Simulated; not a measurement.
**CHFGeN (SMILES N#[C][GeH][F]) (doublet): density, localisation and related maps**

Input

```
crystal:
  periodic: [false, false, false]
  atoms:
    - { symbol: "N", position_ang: [0.9848, -1.5097, 1.521] }
    - { symbol: C, position_ang: [0.5708, -0.7832, 0.6483] }
    - { symbol: Ge, position_ang: [-0.0506, 0.3417, -0.7723] }
    - { symbol: F, position_ang: [-1.6498, 0.0615, -1.0608] }
    - { symbol: H, position_ang: [0.1946, 1.8161, -0.3776] }
magnetization:
  spin_polarized: true
  initial_magnetization: 1
basis:
  gaussian: { orbitals: def2-SVP }
hamiltonian:
  xc: pbe
  dispersion: d4
relax:
  f_tol: 0.015
  max_steps: 40
output:
  orbitals: {}
```

Launched as:

```sh
dft run input.yaml --threads 2 --pin off --max-ram 3072MiB --backend cpu --events-out ev --progress --plain --runs-dir out
```

The fields are those of the run's last geometry, not of the input's.

Theory: UKS PBE-D4/def2-SVP.

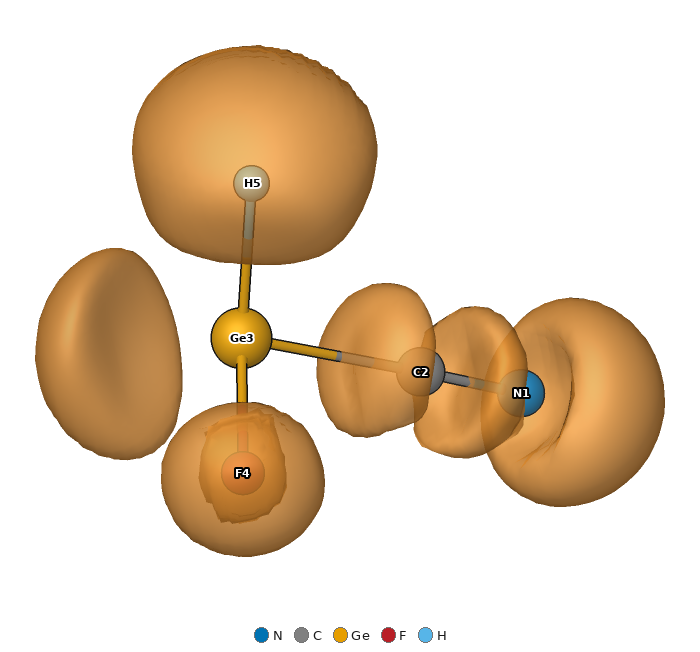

Figure 1. Isosurface of the electron localisation function at 0.8 (orange), seen at an oblique angle. Core shells and regions of very low density are left out.

What do the ELF domains correspond to?

Answer. At this value the surface marks out one region between bonded C–N atoms (shared pairs), one region around a hydrogen nucleus, one lobe of the valence shell of C pointing towards Ge (polar bonds), one lobe on Ge, pointing away from the bonds (non-bonding electrons), one lobe on N, pointing away from the bonds (non-bonding electrons) and one region wrapped around F (its valence shell).


C–N (1.18 Å): the ELF peaks at about 0.85 between the atoms; a short, multiple covalent bond. Ge–F (1.76 Å): the ELF peaks at about 0.80 in the valence shell of F, 0.6 Å from its nucleus, and is about 0.20 at the midpoint.

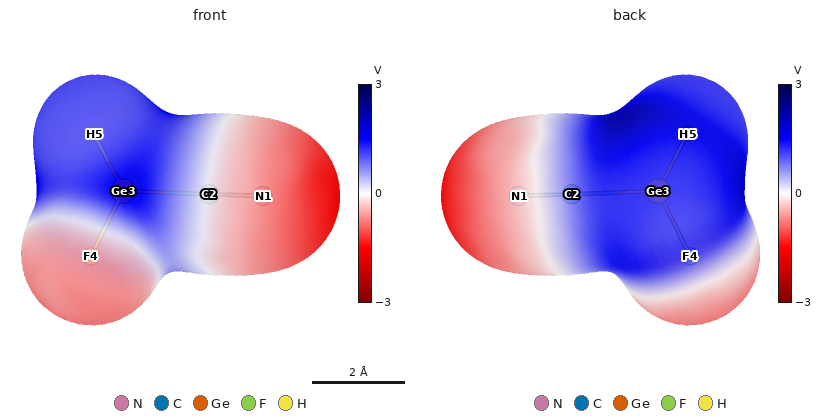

Figure 2. The electrostatic potential painted on the density surface at 0.002 e/bohr³, seen from the front and from behind; red is negative and blue positive.

Which sites attract a positive test charge, and which a negative one?

Answer. A positive charge is drawn to the negative regions and a negative charge to the positive ones. The most negative region (about −1.5 V) lies over N1, the most positive (about +2.1 V) over Ge3. N1 is a likely acceptor of a hydrogen bond.

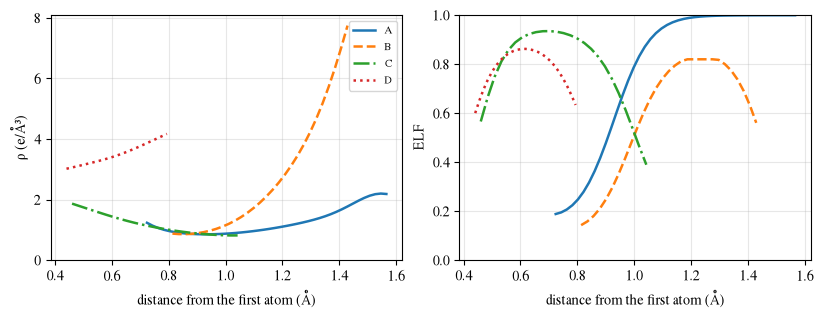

Figure 3. Total electron density and ELF along straight lines between neighbouring atoms. The curves leave out the atomic cores.

Which curve belongs to which contact (C–Ge, C–N, Ge–F and Ge–H)? The first atom named is at distance zero.

Answer. Curve A: Ge–H (1.57 Å): ρ is about 1 e/Å³ halfway; the ELF climbs to about 1 towards the hydrogen. Curve B: Ge–F (1.76 Å): ρ is about 0.87 e/Å³ halfway; the ELF peaks at about 0.80 in the valence shell of F, 0.6 Å from its nucleus, and is about 0.20 at the midpoint. Curve C: C–Ge (1.94 Å): the density is about 0.83 e/Å³ at the midpoint; the ELF peaks at about 0.95 in the valence shell of C, 0.7 Å from its nucleus, and is about 0.60 at the midpoint. Curve D: C–N (1.18 Å): ρ is about 3.4 e/Å³ halfway; the ELF peaks at about 0.85 between the atoms; a short, multiple covalent bond.

Time and hardware: the PBE-D4/def2-SVP relaxation behind this (5 atoms in its input) took 12 s (wall time) on 2 threads of AMD EPYC 9R14 (Zen 4), with a peak memory of 0.18 GiB. The host was shared, and the program was a development build.
